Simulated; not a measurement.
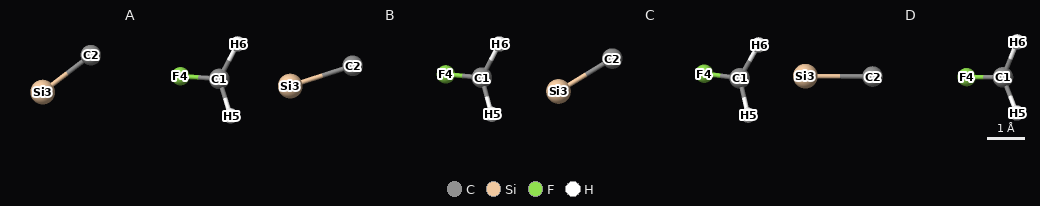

4 geometries from one relaxation of C₂H₂FSi (charge +1), in shuffled order. The picture is a ball-and-stick view, seen face on.



All numbers below come from RKS PBE0-D4/def2-TZVP. (force threshold 0.005 eV/Å; at most 200 steps)

### Put them in the order of the run, from the start to the converged end.

A, C, B, D. They are steps 0, 7, 13, 24, at +0.092 eV, +0.052 eV, +0.030 eV relative to the last. The largest move after the best rigid fit is that of Si3, 0.66 Å. Largest moves by element: Si 0.66 Å, C 0.62 Å, H 0.19 Å, F 0.18 Å. Near-neighbour distances that change, for instance: C2–Si3 1.688 → 1.833 Å, C1–F4 1.271 → 1.244 Å, C1–H5 1.107 → 1.090 Å. After 19 accepted moves (24 points after the start) the energy has fallen by 0.092 eV. The largest force component goes from 1.4 to 0.00094 eV/Å. The line search rejected the trial steps at points 11, 12, 15, 19, 23 of the run, counted from 0. The forces were under the threshold at step 21 (counted from 0), but the run went on from there.

Limits of the set-up: the start holds two separate molecules, 2.6 Å apart at their closest, whose relative position is a soft coordinate.

Timing: the PBE0-D4/def2-TZVP run behind this (6 atoms in its input) took 2.4 min (wall time) on 2 threads of Arm Neoverse V2. Command: `dft run in.yaml --threads 2 --pin off --events-out ev --progress --plain --max-ram 4352MiB`. The host was shared, and the program was a development build.
